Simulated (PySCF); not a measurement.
# B₂ClH₃O: NMR shifts at several levels of theory

How much do the NMR shifts of B₂ClH₃O (`BOBCl`) depend on the level of theory, and what does each level cost?

The runs use PySCF 2.14.0, with density-fitted response routines of our own; the level of theory stands in each step. All values are computed, except where a source is named. Atoms count from 0, in the outputs and in this text.

## 1. Starting geometry

7 atoms, charge 0, multiplicity 1; geometry from: GFN2-xTB. The atoms were then displaced at random by about 0.01 Å, so the start is not that level's minimum.

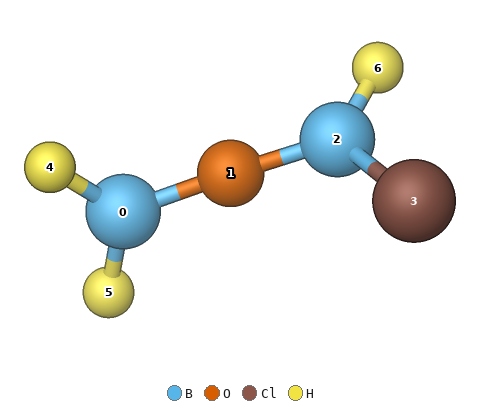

The starting geometry (boron blue, oxygen orange, chlorine brown, hydrogen yellow), atoms numbered; sticks join atoms by distance.

## 2. Optimising the geometry at PBE0-D3(BJ)/def2-SVP

The job: settings as JSON, then the geometry in Å.

```
{"job": {"xc": "PBE0", "basis": "def2-SVP", "d3": "d3bj", "grid": 1, "shake": 0.01, "kind": "geom"}, "charge": 0, "multiplicity": 1}
B      1.294250    -0.232470    -0.256610
O      0.035800    -0.117890     0.151890
B     -1.205670     0.048920     0.527140
Cl    -1.922810     1.591820     0.262970
H      2.146070     0.063600     0.465710
H      1.476690    -0.576860    -1.359760
H     -1.790380    -0.806220     1.058330
```

The run is started by

```sh
> OMP_NUM_THREADS=1 python probes_run.py task.json out
```

One launch serves the whole session: the jobs run in the order shown.

What it wrote:

```text
step   0  E = -586.48903804  max force = 0.020310
step   1  E = -586.49320797  max force = 0.009099
step   2  E = -586.49344387  max force = 0.004687
step   3  E = -586.49339905  max force = 0.003536
step   4  E = -586.49351403  max force = 0.000506
step   5  E = -586.49351653  max force = 0.000349
optimisation converged
```

Run time: 9.4 s. Hardware: 1 thread of Arm Neoverse V1, shared host; peak memory 0.32 GiB.

Relaxation path: (the energy doesn't fall at every step)

```
step  energy from step 0 (eV)  largest force component (eV/Å)
   0                   0.0000                          1.0444
   1                  -0.1135                          0.4679
   2                  -0.1199                          0.2410
   3                  -0.1187                          0.1818
   4                  -0.1218                          0.0260
   5                  -0.1219                          0.0179
```

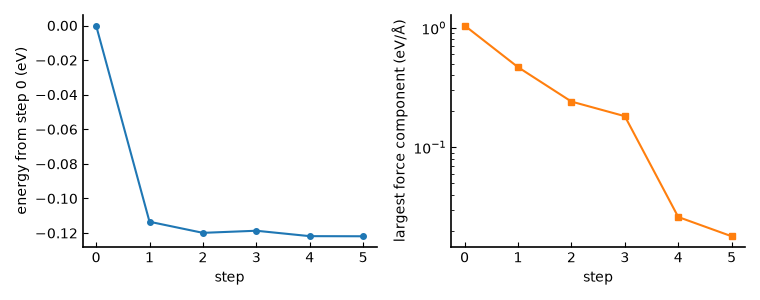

Energy and largest force along the relaxation.

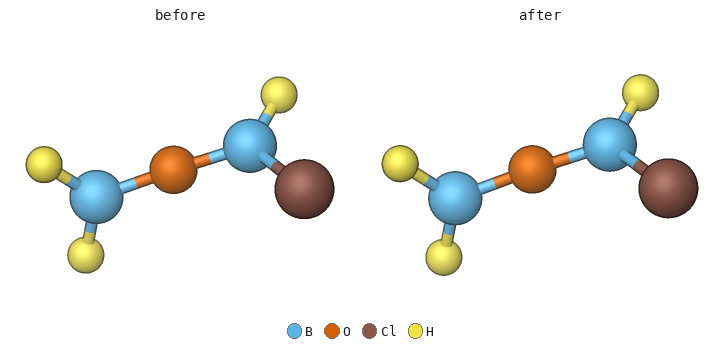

The geometry before (left) and after (right).

Close pairs (by a distance rule), those that changed most:

```
  bond  before (Å)  after (Å)  change (Å)
 B0–H4       1.155      1.209      +0.053
 B0–H5       1.170      1.209      +0.039
 B2–H6       1.164      1.203      +0.038
B2–Cl3       1.722      1.760      +0.038
 O1–B2       1.308      1.328      +0.020
 B0–O1       1.328      1.338      +0.010
```

The end geometry stands in the next job.

| at the end point | value |
| --- | --- |
| point group (found at 0.08 Å tolerance) | Cs |
| rotational constants (GHz, main isotopes) | 27.056, 2.866, 2.654 |
| dipole moment (D) | 0.84 |

## 3. Nuclear shieldings: PBE0/pcSseg-2

The job: settings as JSON, then the geometry in Å.

```
{"job": {"kind": "nmr", "xc": "PBE0", "basis": "pcSseg-2", "pop": false}, "charge": 0, "multiplicity": 1}
B      0.381688     0.199180     0.643522
O     -0.881940     0.295515     1.074205
B     -2.137947     0.476512     1.465395
Cl    -2.919287     2.030111     1.196086
H      1.275930     0.486820     1.404000
H      0.574498    -0.180876    -0.487435
H     -2.750599    -0.408176     2.002388
```

Method: GIAO PBE0/pcSseg-2 NMR shielding, non-relativistic, gas phase.

What it wrote:

```text
coarse grid: 6744 points
cycle   1  E = -586.7281187833  dE =  3.402e-01  |g| = 5.904e-01  |ddm| = 1.804e+00
cycle   2  E = -586.6106315247  dE =  1.175e-01  |g| = 9.962e-01  |ddm| = 6.622e-01
cycle   3  E = -586.7883102531  dE = -1.777e-01  |g| = 7.954e-02  |ddm| = 4.235e-01
cycle   4  E = -586.7894628399  dE = -1.153e-03  |g| = 4.036e-02  |ddm| = 9.110e-02
cycle   5  E = -586.7898135654  dE = -3.507e-04  |g| = 4.876e-03  |ddm| = 3.787e-02
cycle   6  E = -586.7898181373  dE = -4.572e-06  |g| = 2.304e-03  |ddm| = 8.509e-03
final grid: 61488 points
cycle   7  E = -586.7974473503  dE = -7.180e-05  |g| = 6.870e-03  |ddm| = 4.635e-02
cycle   8  E = -586.7974378492  dE =  9.501e-06  |g| = 9.880e-03  |ddm| = 8.854e-03
cycle   9  E = -586.7974545689  dE = -1.672e-05  |g| = 1.154e-03  |ddm| = 4.730e-03
cycle  10  E = -586.7974548140  dE = -2.451e-07  |g| = 2.150e-04  |ddm| = 1.055e-03
cycle  11  E = -586.7974548235  dE = -9.511e-09  |g| = 7.116e-05  |ddm| = 2.777e-04
cycle  12  E = -586.7974548249  dE = -1.378e-09  |g| = 1.594e-05  |ddm| = 8.895e-05
cycle  13  E = -586.7974548249  dE = -5.934e-11  |g| = 2.388e-06  |ddm| = 1.763e-05
converged SCF energy = -586.7974548249

GIAO shielding tensors (ppm)
atom      isotropic    diamagn.    paramagn.     s11        s22        s33       span
  0 B       53.184     195.119    -141.935     -0.205     55.676    104.081    104.286
  1 O       13.908     405.395    -391.487    -90.496     34.126     98.094    188.590
  2 B       64.377     192.875    -128.498     35.710     61.651     95.771     60.061
  3 Cl     753.460    1147.524    -394.063    500.367    844.843    915.171    414.803
  4 H       25.758      28.300      -2.543     25.198     25.611     26.464      1.267
  5 H       25.769      30.516      -4.747     25.192     25.591     26.525      1.333
  6 H       25.664      26.776      -1.113     22.960     24.295     29.736      6.776
```

Wall time 11 s (1 thread of Arm Neoverse V1, shared host); peak memory 0.86 GiB.

Shifts follow as δ = σ(reference) − σ, with reference shieldings (ppm) from runs at the same level and on the same kind of geometry: 1H TMS 31.25, 17O H2O 328.2, 11B BF3·OEt2 99.1, 35Cl HCl 941. The references are single molecules in the gas phase, so shifts against H2O, NH3, PH3, H3PO4 or CFCl3 are not on the usual liquid scales and can be off by tens of ppm. Atoms listed in one row are averaged.

```csv
atoms,environment,σ (ppm),δ (ppm)
H6,"hydrogen on a boron bonded to Cl, O",25.66,5.58
"H4, H5",hydrogen on a boron bonded to O,25.76,5.48
B0,"boron bonded to O, 2 H",53.2,45.9
B2,"boron bonded to Cl, O, H",64.4,34.7
O1,oxygen bonded to 2 B,13.9,314.2
Cl3,chlorine bonded to B,753,187
```

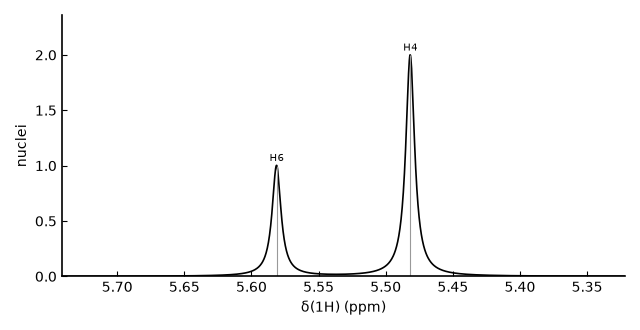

1H lines at the computed shifts, without couplings. Lines are broadened to a width of 0.01 ppm (Lorentzian).

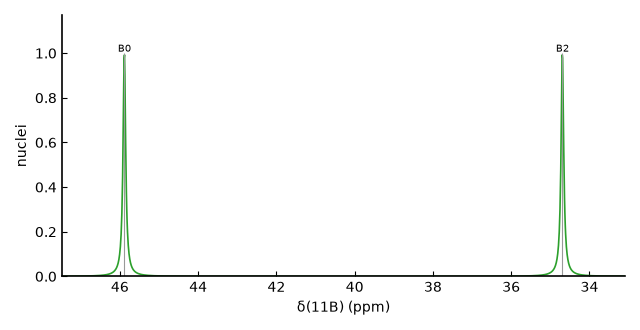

11B lines at the computed shifts, without couplings. Lines are broadened to a width of 0.08 ppm (Lorentzian).

## 4. NMR shieldings: mPW1PW91/pcSseg-2

Same as in step 3 but for these lines:

```diff
@@ -1,2 +1,2 @@
-{"job": {"kind": "nmr", "xc": "PBE0", "basis": "pcSseg-2", "pop": false}, "charge": 0, "multiplicity": 1}
+{"job": {"kind": "nmr", "xc": "mPW1PW91", "basis": "pcSseg-2", "pop": false}, "charge": 0, "multiplicity": 1}
 B      0.381688     0.199180     0.643522
```

Method: GIAO mPW1PW91/pcSseg-2 NMR shielding, non-relativistic, gas phase.

What it wrote:

```text
coarse grid: 6744 points
cycle   1  E = -587.0202071555  dE =  3.412e-01  |g| = 6.100e-01  |ddm| = 1.781e+00
cycle   2  E = -586.8954535307  dE =  1.248e-01  |g| = 1.027e+00  |ddm| = 6.781e-01
cycle   3  E = -587.0839282373  dE = -1.885e-01  |g| = 8.334e-02  |ddm| = 4.366e-01
cycle   4  E = -587.0851996289  dE = -1.271e-03  |g| = 4.127e-02  |ddm| = 9.369e-02
cycle   5  E = -587.0855621977  dE = -3.626e-04  |g| = 5.124e-03  |ddm| = 3.854e-02
cycle   6  E = -587.0855672882  dE = -5.090e-06  |g| = 2.348e-03  |ddm| = 8.840e-03
final grid: 61488 points
cycle   7  E = -587.0920650951  dE = -6.775e-05  |g| = 5.136e-03  |ddm| = 4.385e-02
cycle   8  E = -587.0920609632  dE =  4.132e-06  |g| = 6.890e-03  |ddm| = 7.448e-03
cycle   9  E = -587.0920692173  dE = -8.254e-06  |g| = 1.040e-03  |ddm| = 3.743e-03
cycle  10  E = -587.0920694147  dE = -1.975e-07  |g| = 2.239e-04  |ddm| = 8.773e-04
cycle  11  E = -587.0920694252  dE = -1.042e-08  |g| = 6.226e-05  |ddm| = 2.652e-04
cycle  12  E = -587.0920694262  dE = -1.075e-09  |g| = 1.420e-05  |ddm| = 8.042e-05
cycle  13  E = -587.0920694263  dE = -4.684e-11  |g| = 2.045e-06  |ddm| = 1.555e-05
converged SCF energy = -587.0920694263

GIAO shielding tensors (ppm)
atom      isotropic    diamagn.    paramagn.     s11        s22        s33       span
  0 B       53.576     195.047    -141.472      0.894     55.942    103.891    102.997
  1 O       16.287     405.746    -389.459    -86.761     36.349     99.272    186.033
  2 B       64.385     192.873    -128.488     35.928     61.779     95.447     59.519
  3 Cl     754.040    1147.750    -393.710    500.140    846.056    915.924    415.783
  4 H       25.846      28.375      -2.529     25.281     25.684     26.572      1.292
  5 H       25.857      30.569      -4.712     25.275     25.663     26.633      1.358
  6 H       25.738      26.796      -1.058     23.037     24.380     29.797      6.760
```

It took 11 s on 1 thread of Arm Neoverse V1, shared host; peak memory 0.88 GiB.

Key values: δ B0 45.5, B2 34.7, O1 310.8, Cl3 183, H6 5.55, H4 5.44 ppm (means over like atoms).

## 5. NMR shieldings: WP04/pcSseg-2

Same as in step 4 but for these lines:

```diff
@@ -1,2 +1,2 @@
-{"job": {"kind": "nmr", "xc": "mPW1PW91", "basis": "pcSseg-2", "pop": false}, "charge": 0, "multiplicity": 1}
+{"job": {"kind": "nmr", "xc": "WP04", "basis": "pcSseg-2", "pop": false}, "charge": 0, "multiplicity": 1}
 B      0.381688     0.199180     0.643522
```

Level: GIAO WP04/pcSseg-2 NMR shielding, non-relativistic, gas phase.

What it wrote:

```text
coarse grid: 6744 points
cycle   1  E = -594.1300693229  dE =  3.258e-01  |g| = 9.694e-01  |ddm| = 1.788e+00
cycle   2  E = -593.6195388477  dE =  5.105e-01  |g| = 1.850e+00  |ddm| = 1.146e+00
cycle   3  E = -594.2702978622  dE = -6.508e-01  |g| = 2.391e-01  |ddm| = 8.458e-01
cycle   4  E = -594.2805037127  dE = -1.021e-02  |g| = 8.745e-02  |ddm| = 2.091e-01
cycle   5  E = -594.2820082017  dE = -1.504e-03  |g| = 2.082e-02  |ddm| = 1.046e-01
cycle   6  E = -594.2821161560  dE = -1.080e-04  |g| = 5.732e-03  |ddm| = 3.333e-02
cycle   7  E = -594.2821242884  dE = -8.132e-06  |g| = 7.027e-04  |ddm| = 5.610e-03
final grid: 61488 points
cycle   8  E = -594.2917845199  dE = -1.259e-04  |g| = 3.027e-03  |ddm| = 5.823e-02
cycle   9  E = -594.2917851097  dE = -5.898e-07  |g| = 2.274e-03  |ddm| = 6.204e-03
cycle  10  E = -594.2917860867  dE = -9.770e-07  |g| = 1.087e-03  |ddm| = 3.457e-03
cycle  11  E = -594.2917862954  dE = -2.087e-07  |g| = 2.875e-04  |ddm| = 7.958e-04
cycle  12  E = -594.2917863083  dE = -1.292e-08  |g| = 1.413e-04  |ddm| = 2.955e-04
cycle  13  E = -594.2917863125  dE = -4.224e-09  |g| = 1.434e-05  |ddm| = 1.236e-04
cycle  14  E = -594.2917863126  dE = -4.604e-11  |g| = 3.750e-06  |ddm| = 2.100e-05
converged SCF energy = -594.2917863126

GIAO shielding tensors (ppm)
atom      isotropic    diamagn.    paramagn.     s11        s22        s33       span
  0 B       50.816     193.824    -143.007      2.195     53.362     96.892     94.697
  1 O       40.479     396.184    -355.705    -46.229     57.887    109.778    156.007
  2 B       58.625     192.002    -133.377     30.603     57.817     87.456     56.853
  3 Cl     757.189    1151.614    -394.425    504.700    839.929    926.939    422.239
  4 H       26.816      29.209      -2.393     26.190     26.513     27.745      1.555
  5 H       26.827      31.100      -4.272     26.183     26.494     27.805      1.623
  6 H       26.573      27.404      -0.832     23.945     25.344     30.428      6.483
```

It took 11 s on 1 thread of Arm Neoverse V1, shared host; peak memory 0.88 GiB.

This run: δ B0 43.4, B2 35.6, O1 273.6, Cl3 143, H6 5.04, H4 4.79 ppm (means over like atoms).

## 6. Shielding tensors: B97-2/pcSseg-2

Same as in step 5 but for these lines:

```diff
@@ -1,2 +1,2 @@
-{"job": {"kind": "nmr", "xc": "WP04", "basis": "pcSseg-2", "pop": false}, "charge": 0, "multiplicity": 1}
+{"job": {"kind": "nmr", "xc": "B97-2", "basis": "pcSseg-2", "pop": false}, "charge": 0, "multiplicity": 1}
 B      0.381688     0.199180     0.643522
```

Method: GIAO B97-2/pcSseg-2 NMR shielding, non-relativistic, gas phase.

What it wrote:

```text
coarse grid: 6744 points
cycle   1  E = -587.0253319686  dE =  3.333e-01  |g| = 6.288e-01  |ddm| = 1.777e+00
cycle   2  E = -586.8777006611  dE =  1.476e-01  |g| = 1.086e+00  |ddm| = 7.269e-01
cycle   3  E = -587.0930250158  dE = -2.153e-01  |g| = 9.541e-02  |ddm| = 4.711e-01
cycle   4  E = -587.0947546524  dE = -1.730e-03  |g| = 4.330e-02  |ddm| = 1.023e-01
cycle   5  E = -587.0951493273  dE = -3.947e-04  |g| = 6.371e-03  |ddm| = 4.227e-02
cycle   6  E = -587.0951576011  dE = -8.274e-06  |g| = 2.603e-03  |ddm| = 1.052e-02
final grid: 61488 points
cycle   7  E = -587.0975250857  dE = -8.691e-05  |g| = 7.613e-03  |ddm| = 4.476e-02
cycle   8  E = -587.0975186528  dE =  6.433e-06  |g| = 8.800e-03  |ddm| = 1.088e-02
cycle   9  E = -587.0975319621  dE = -1.331e-05  |g| = 2.125e-03  |ddm| = 6.013e-03
cycle  10  E = -587.0975327745  dE = -8.124e-07  |g| = 3.694e-04  |ddm| = 1.159e-03
cycle  11  E = -587.0975328026  dE = -2.811e-08  |g| = 7.774e-05  |ddm| = 3.981e-04
cycle  12  E = -587.0975328043  dE = -1.676e-09  |g| = 1.940e-05  |ddm| = 1.022e-04
cycle  13  E = -587.0975328044  dE = -7.867e-11  |g| = 2.571e-06  |ddm| = 1.697e-05
converged SCF energy = -587.0975328044

GIAO shielding tensors (ppm)
atom      isotropic    diamagn.    paramagn.     s11        s22        s33       span
  0 B       56.655     195.296    -138.641      6.999     58.835    104.131     97.132
  1 O       26.878     406.034    -379.156    -71.249     45.201    106.683    177.933
  2 B       66.787     193.109    -126.322     40.040     64.568     95.753     55.713
  3 Cl     762.879    1148.081    -385.202    517.112    848.759    922.767    405.655
  4 H       25.995      28.372      -2.377     25.396     25.836     26.753      1.357
  5 H       26.006      30.747      -4.741     25.389     25.815     26.814      1.426
  6 H       25.871      26.842      -0.971     23.144     24.543     29.928      6.784
```

Run time: 11 s. Hardware: 1 thread of Arm Neoverse V1, shared host; peak memory 0.88 GiB.

This run: δ B0 43.5, B2 33.3, O1 299.4, Cl3 174, H6 5.49, H4 5.36 ppm (means over like atoms).

## 7. NMR shieldings: BHandHLYP/pcSseg-2

Same as in step 6 but for these lines:

```diff
@@ -1,2 +1,2 @@
-{"job": {"kind": "nmr", "xc": "B97-2", "basis": "pcSseg-2", "pop": false}, "charge": 0, "multiplicity": 1}
+{"job": {"kind": "nmr", "xc": "BHandHLYP", "basis": "pcSseg-2", "pop": false}, "charge": 0, "multiplicity": 1}
 B      0.381688     0.199180     0.643522
```

With the program's defaults for keys left out, this is: GIAO BHandHLYP/pcSseg-2 NMR shielding, non-relativistic, gas phase.

What it wrote:

```text
coarse grid: 6744 points
cycle   1  E = -586.9802656964  dE =  3.939e-01  |g| = 5.797e-01  |ddm| = 1.740e+00
cycle   2  E = -586.9630534910  dE =  1.721e-02  |g| = 6.924e-01  |ddm| = 5.816e-01
cycle   3  E = -587.0444109764  dE = -8.136e-02  |g| = 5.522e-02  |ddm| = 3.111e-01
cycle   4  E = -587.0449748054  dE = -5.638e-04  |g| = 3.066e-02  |ddm| = 8.233e-02
cycle   5  E = -587.0451850901  dE = -2.103e-04  |g| = 2.841e-03  |ddm| = 2.571e-02
cycle   6  E = -587.0451875045  dE = -2.414e-06  |g| = 1.101e-03  |ddm| = 5.391e-03
final grid: 61488 points
cycle   7  E = -587.0494483547  dE = -2.868e-05  |g| = 1.615e-03  |ddm| = 2.638e-02
cycle   8  E = -587.0494485829  dE = -2.282e-07  |g| = 1.100e-03  |ddm| = 2.686e-03
cycle   9  E = -587.0494487992  dE = -2.163e-07  |g| = 3.349e-04  |ddm| = 8.509e-04
cycle  10  E = -587.0494488148  dE = -1.562e-08  |g| = 1.145e-04  |ddm| = 1.761e-04
cycle  11  E = -587.0494488173  dE = -2.513e-09  |g| = 1.601e-05  |ddm| = 8.290e-05
cycle  12  E = -587.0494488174  dE = -5.969e-11  |g| = 7.499e-06  |ddm| = 1.703e-05
converged SCF energy = -587.0494488174

GIAO shielding tensors (ppm)
atom      isotropic    diamagn.    paramagn.     s11        s22        s33       span
  0 B       57.563     192.869    -135.306      5.855     60.945    105.890    100.035
  1 O       37.056     408.522    -371.466    -64.203     56.340    119.032    183.236
  2 B       67.478     190.482    -123.003     40.171     64.928     97.336     57.165
  3 Cl     774.242    1147.776    -373.534    523.032    852.229    947.466    424.434
  4 H       26.213      28.337      -2.124     25.465     26.060     27.115      1.650
  5 H       26.225      30.460      -4.235     25.457     26.040     27.178      1.721
  6 H       26.079      26.891      -0.813     23.199     24.889     30.148      6.949
```

Run time: 11 s. Hardware: 1 thread of Arm Neoverse V1, shared host; peak memory 0.88 GiB.

In short: δ B0 46.0, B2 36.1, O1 289.6, Cl3 161, H6 5.37, H4 5.23 ppm (means over like atoms).

## 8. Nuclear shieldings: CAM-B3LYP/pcSseg-2

Same as in step 7 but for these lines:

```diff
@@ -1,2 +1,2 @@
-{"job": {"kind": "nmr", "xc": "BHandHLYP", "basis": "pcSseg-2", "pop": false}, "charge": 0, "multiplicity": 1}
+{"job": {"kind": "nmr", "xc": "CAM-B3LYP", "basis": "pcSseg-2", "pop": false}, "charge": 0, "multiplicity": 1}
 B      0.381688     0.199180     0.643522
```

Level: GIAO CAM-B3LYP/pcSseg-2 NMR shielding, non-relativistic, gas phase.

What it wrote:

```text
coarse grid: 6744 points
cycle   1  E = -586.9834873207  dE =  3.928e-01  |g| = 6.472e-01  |ddm| = 1.748e+00
cycle   2  E = -586.9314169947  dE =  5.207e-02  |g| = 8.845e-01  |ddm| = 6.820e-01
cycle   3  E = -587.0613505778  dE = -1.299e-01  |g| = 6.468e-02  |ddm| = 3.706e-01
cycle   4  E = -587.0621608413  dE = -8.103e-04  |g| = 3.689e-02  |ddm| = 9.294e-02
cycle   5  E = -587.0624424750  dE = -2.816e-04  |g| = 3.972e-03  |ddm| = 2.894e-02
cycle   6  E = -587.0624472767  dE = -4.802e-06  |g| = 1.415e-03  |ddm| = 7.225e-03
final grid: 61488 points
cycle   7  E = -587.0680633392  dE = -5.114e-05  |g| = 1.930e-03  |ddm| = 3.366e-02
cycle   8  E = -587.0680636740  dE = -3.348e-07  |g| = 1.281e-03  |ddm| = 3.279e-03
cycle   9  E = -587.0680639629  dE = -2.889e-07  |g| = 4.842e-04  |ddm| = 1.069e-03
cycle  10  E = -587.0680639940  dE = -3.112e-08  |g| = 1.690e-04  |ddm| = 2.451e-04
cycle  11  E = -587.0680639993  dE = -5.255e-09  |g| = 2.417e-05  |ddm| = 1.119e-04
cycle  12  E = -587.0680639994  dE = -1.362e-10  |g| = 7.810e-06  |ddm| = 2.315e-05
converged SCF energy = -587.0680639994

GIAO shielding tensors (ppm)
atom      isotropic    diamagn.    paramagn.     s11        s22        s33       span
  0 B       50.492     192.966    -142.474     -5.852     53.490    103.838    109.690
  1 O       16.175     403.337    -387.161    -90.831     36.154    103.204    194.035
  2 B       61.629     190.682    -129.052     31.320     58.449     95.119     63.799
  3 Cl     752.015    1147.856    -395.841    493.342    838.108    924.596    431.254
  4 H       25.908      28.522      -2.615     25.296     25.736     26.691      1.395
  5 H       25.919      30.246      -4.327     25.290     25.717     26.752      1.461
  6 H       25.813      27.036      -1.223     23.092     24.511     29.837      6.746
```

It took 15 s on 1 thread of Arm Neoverse V1, shared host; peak memory 0.92 GiB.

This run: δ B0 47.4, B2 36.2, O1 313.6, Cl3 182, H6 5.52, H4 5.42 ppm (means over like atoms).

## 9. Nuclear shieldings: wB97X-D/pcSseg-2

Same as in step 8 but for these lines:

```diff
@@ -1,2 +1,2 @@
-{"job": {"kind": "nmr", "xc": "CAM-B3LYP", "basis": "pcSseg-2", "pop": false}, "charge": 0, "multiplicity": 1}
+{"job": {"kind": "nmr", "xc": "wB97X-D", "basis": "pcSseg-2", "pop": false}, "charge": 0, "multiplicity": 1}
 B      0.381688     0.199180     0.643522
```

Level: GIAO wB97X-D/pcSseg-2 NMR shielding, non-relativistic, gas phase.

What it wrote:

```text
coarse grid: 6744 points
cycle   1  E = -586.9755006000  dE =  4.103e-01  |g| = 6.498e-01  |ddm| = 1.729e+00
cycle   2  E = -586.9554591917  dE =  2.004e-02  |g| = 7.893e-01  |ddm| = 6.515e-01
cycle   3  E = -587.0570990478  dE = -1.016e-01  |g| = 5.946e-02  |ddm| = 3.301e-01
cycle   4  E = -587.0578702721  dE = -7.712e-04  |g| = 3.356e-02  |ddm| = 8.947e-02
cycle   5  E = -587.0581144449  dE = -2.442e-04  |g| = 4.062e-03  |ddm| = 2.658e-02
cycle   6  E = -587.0581207493  dE = -6.304e-06  |g| = 1.254e-03  |ddm| = 8.196e-03
final grid: 61488 points
cycle   7  E = -587.0661527116  dE = -1.836e-04  |g| = 4.447e-03  |ddm| = 6.406e-02
cycle   8  E = -587.0661550227  dE = -2.311e-06  |g| = 3.012e-03  |ddm| = 6.956e-03
cycle   9  E = -587.0661566911  dE = -1.668e-06  |g| = 1.054e-03  |ddm| = 2.745e-03
cycle  10  E = -587.0661568519  dE = -1.608e-07  |g| = 3.490e-04  |ddm| = 7.035e-04
cycle  11  E = -587.0661568744  dE = -2.251e-08  |g| = 8.279e-05  |ddm| = 2.419e-04
cycle  12  E = -587.0661568761  dE = -1.676e-09  |g| = 1.667e-05  |ddm| = 1.088e-04
cycle  13  E = -587.0661568762  dE = -1.318e-10  |g| = 7.473e-06  |ddm| = 3.301e-05
converged SCF energy = -587.0661568762

GIAO shielding tensors (ppm)
atom      isotropic    diamagn.    paramagn.     s11        s22        s33       span
  0 B       55.658     195.225    -139.567      3.595     58.202    105.177    101.582
  1 O       29.895     404.489    -374.594    -73.740     51.267    112.157    185.897
  2 B       65.623     193.105    -127.482     37.554     62.820     96.496     58.942
  3 Cl     764.923    1147.803    -382.879    511.096    853.877    929.798    418.702
  4 H       25.998      28.400      -2.402     25.374     25.841     26.778      1.403
  5 H       26.008      30.597      -4.589     25.365     25.821     26.838      1.472
  6 H       25.867      26.872      -1.005     23.122     24.570     29.909      6.787
```

Run time: 15 s. Hardware: 1 thread of Arm Neoverse V1, shared host; peak memory 0.88 GiB.

This run: δ B0 44.3, B2 34.3, O1 296.9, Cl3 171, H6 5.49, H4 5.35 ppm (means over like atoms).

(Continued in part 2 of 2.)
